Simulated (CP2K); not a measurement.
# C2H3Ga (GaH2(CCH)): PM3

What is the energy change on altering one bond length of C2H3Ga (GaH2(CCH)) at PM3? Input form: an ASE script.

Program for the calculation: CP2K 2026.2.

**1. The molecule**

C2H3Ga: 6 atoms, total charge 0, spin state singlet. SMILES: `[H][Ga]([H])[C]#C`. The shape comes from GFN2-xTB, which is rough for such elements, and wasn't checked as a minimum.

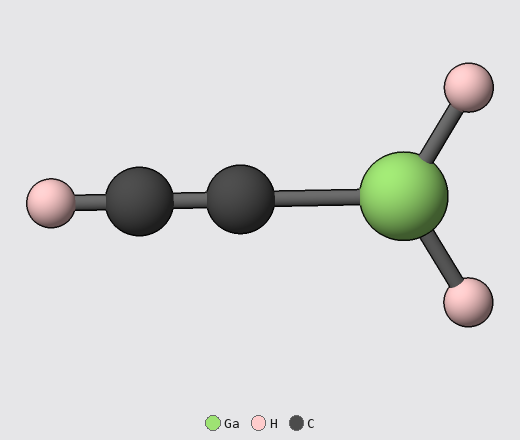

Viewed from a chosen angle; gallium green, hydrogen pink, carbon dark grey.

**2. Energy and gradient at PM3**

The input, molecule.xyz:

```xyz
6

Ga     0.648460     1.123830     0.008900
H      2.211340     1.114420     0.052100
H     -0.135660     2.476250    -0.026460
C     -0.330260    -0.567480    -0.002800
C     -0.933440    -1.616050    -0.011900
H     -1.460440    -2.530970    -0.019850
```

The input, job.py:

```python
import numpy as np
from ase.io import read
from ase.calculators.cp2k import CP2K

atoms = read("molecule.xyz")
atoms.set_cell([19.7, 21.0, 16.1])
atoms.center()
template = """
&FORCE_EVAL
  METHOD QS
  &DFT
    &QS
      METHOD PM3
      EPS_DEFAULT 1.0E-10
      &SE
        &COULOMB
          CUTOFF [angstrom] 50
          RC_RANGE [angstrom] 0
        &END COULOMB
        &EXCHANGE
          CUTOFF [angstrom] 50
          RC_RANGE [angstrom] 0
        &END EXCHANGE
      &END SE
    &END QS
    &POISSON
      PERIODIC NONE
      POISSON_SOLVER ANALYTIC
    &END POISSON
    &SCF
      SCF_GUESS ATOMIC
      EPS_SCF 1.0E-07
      MAX_SCF 100
      ADDED_MOS 4
      &DIAGONALIZATION
        ALGORITHM STANDARD
      &END DIAGONALIZATION
      &MIXING
        METHOD DIRECT_P_MIXING
        ALPHA 0.4
      &END MIXING
    &END SCF
    &PRINT
      &MOMENTS
        PERIODIC F
        REFERENCE COM
        MAX_MOMENT 1
      &END MOMENTS
      &MO ON
        ENERGIES T
        OCCUPATION_NUMBERS T
        NDIGITS 6
        &EACH
          QS_SCF 0
        &END EACH
        ADD_LAST NUMERIC
      &END MO
      &HIRSHFELD OFF
      &END HIRSHFELD
    &END PRINT
  &END DFT
  &SUBSYS
  &END SUBSYS
&END FORCE_EVAL
"""
cp2k = CP2K(command="cp2k.psmp -s", label="job", inp=template, basis_set=None, basis_set_file=None, potential_file=None, pseudo_potential=None, xc=None, cutoff=None, max_scf=None, charge=None, uks=False,
            force_eval_method=None, print_level="LOW", poisson_solver=None, stress_tensor=False)
atoms.calc = cp2k
e = atoms.get_potential_energy()
f = atoms.get_forces()
print(f"energy = {e:.6f} eV")
print("forces (eV/angstrom):")
for s, v in zip(atoms.get_chemical_symbols(), f):
    print(f"{s:2s} {v[0]:10.5f} {v[1]:10.5f} {v[2]:10.5f}")
```

Run with:

```console
OMP_NUM_THREADS=1 python job.py
```

What it wrote:

```text
energy = -338.150438 eV
forces (eV/angstrom):
Ga   -1.46344   -2.52066   -0.01778
H     0.85836   -0.10732    0.02522
H    -0.51773    0.68748   -0.02081
C     0.41182    0.70092    0.00237
C     0.90592    1.57966    0.01352
H    -0.19492   -0.34008   -0.00252
```

job.out:

```text
CP2K| version string:                                       CP2K version 2026.2
 CP2K| Input file name                                                   job.inp

[... 16 lines left out ...]
 *** WARNING in qs_kind_types.F:2264 :: Information provided in the input ***
[... 5 lines left out ...]
 *** WARNING in qs_kind_types.F:2264 :: Information provided in the input ***
[... 79 lines left out ...]
  *** SCF run converged in    21 steps ***
[... 9 lines left out ...]
  Heat of formation [kcal/mol]:                               122.04676273578866
[... 14 lines left out ...]
 SE_DIPOLE| Moment [a.u.]          -0.06147892      -0.10385958       0.00018884
[... 1 line left out ...]
 SE_DIPOLE| Derivative [a.u.]       0.00000000       0.00000000       0.00000000
[... 27 lines left out ...]
 -------------------------------------------------------------------------------
```

It took 0.86 s on 1 thread of Arm Neoverse V1, shared host.

**3. The distorted shape**

The input, molecule.xyz:

```xyz
6

Ga     0.832895     1.444026     0.011682
H      2.395775     1.434616     0.054882
H      0.048775     2.796446    -0.023678
C     -0.145825    -0.247284    -0.000018
C     -0.749005    -1.295854    -0.009118
H     -1.460440    -2.530970    -0.019850
```

The input, cp2k_ase.py:

```python
import numpy as np
from ase.io import read
from ase.calculators.cp2k import CP2K

atoms = read("molecule.xyz")
atoms.set_cell([19.9, 21.3, 16.1])
atoms.center()
cp2k_input = """
&FORCE_EVAL
    METHOD QS
    &DFT
        CHARGE 0
        MULTIPLICITY 1
        # Quickstep
        &QS
            METHOD PM3
            EPS_DEFAULT 1.0E-10
            &SE
                &COULOMB
                    CUTOFF [angstrom] 50
                    RC_RANGE [angstrom] 0
                &END COULOMB
                &EXCHANGE
                    CUTOFF [angstrom] 50
                    RC_RANGE [angstrom] 0
                &END EXCHANGE
            &END SE
        &END QS
        # no periodic images
        &POISSON
            PERIODIC NONE
            POISSON_SOLVER ANALYTIC
        &END POISSON
        # self-consistent field
        &SCF
            SCF_GUESS ATOMIC
            EPS_SCF 1.0E-07
            MAX_SCF 100
            ADDED_MOS 4
            &DIAGONALIZATION
                ALGORITHM STANDARD
            &END DIAGONALIZATION
            &MIXING
                METHOD DIRECT_P_MIXING
                ALPHA 0.4
            &END MIXING
        &END SCF
        # extra output
        &PRINT
            &MOMENTS
                PERIODIC F
                REFERENCE COM
                MAX_MOMENT 1
            &END MOMENTS
            &MO ON
                ENERGIES T
                OCCUPATION_NUMBERS T
                NDIGITS 6
                &EACH
                    QS_SCF 0
                &END EACH
                ADD_LAST NUMERIC
            &END MO
            &HIRSHFELD OFF
            &END HIRSHFELD
        &END PRINT
    &END DFT
    &SUBSYS
    &END SUBSYS
&END FORCE_EVAL
"""
calculator = CP2K(command="cp2k.psmp -s", label="job", inp=cp2k_input, basis_set=None, basis_set_file=None, potential_file=None, pseudo_potential=None, xc=None, cutoff=None, max_scf=None, charge=None, uks=False,
            force_eval_method=None, print_level="LOW", poisson_solver=None, stress_tensor=False)
atoms.calc = calculator
e = atoms.get_potential_energy()
f = atoms.get_forces()
print(f"energy = {e:.6f} eV")
print("forces (eV/angstrom):")
for s, v in zip(atoms.get_chemical_symbols(), f):
    print(f"{s:2s} {v[0]:10.5f} {v[1]:10.5f} {v[2]:10.5f}")
```

Run with:

```console
OMP_NUM_THREADS=1 python cp2k_ase.py
```

What it wrote:

```text
energy = -336.792190 eV
forces (eV/angstrom):
Ga   -1.50288   -2.58896   -0.01831
H     0.85845   -0.10258    0.02518
H    -0.51367    0.68989   -0.02071
C     0.30792    0.52064    0.00077
C    -2.00848   -3.48096   -0.03035
H     2.85867    4.96197    0.04342
```

job.out:

```text
CP2K| version string:                                       CP2K version 2026.2
 CP2K| Input file name                                                   job.inp

[... 16 lines left out ...]
 *** WARNING in qs_kind_types.F:2264 :: Information provided in the input ***
[... 5 lines left out ...]
 *** WARNING in qs_kind_types.F:2264 :: Information provided in the input ***
[... 78 lines left out ...]
  *** SCF run converged in    20 steps ***
[... 9 lines left out ...]
  Heat of formation [kcal/mol]:                               153.36868979814412
[... 14 lines left out ...]
 SE_DIPOLE| Moment [a.u.]           0.09625286       0.16984319       0.00250051
[... 1 line left out ...]
 SE_DIPOLE| Derivative [a.u.]       0.00000000       0.00000000       0.00000000
[... 27 lines left out ...]
 -------------------------------------------------------------------------------
```

Run time: 0.84 s. Hardware: 1 thread of Arm Neoverse V1, shared host.

**4. Outcome**

At PM3:

| quantity | value |
| --- | --- |
| first shape: total energy | -12.42680 Eh |
| first shape: dipole moment | 0.31 D |
| first shape: HOMO energy | -10.78 eV |
| first shape: LUMO energy | -3.05 eV |
| first shape: HOMO–LUMO gap | 7.74 eV |
| first shape: heat of formation | 122.0 kcal/mol |
| distorted shape: total energy | -12.37689 Eh |
| distorted shape: dipole moment | 0.50 D |
| distorted shape: HOMO energy | -10.63 eV |
| distorted shape: LUMO energy | -2.96 eV |
| distorted shape: HOMO–LUMO gap | 7.67 eV |
| distorted shape: heat of formation | 153.4 kcal/mol |
| energy change with the C5–H6 bond stretched from 1.056 to 1.425 Å | 1.358 eV |

**Reading.** With the C5–H6 bond stretched from 1.056 to 1.425 Å the energy rises by 1.36 eV (131 kJ/mol). The first shape isn't relaxed at this level, so the change isn't measured from a minimum.
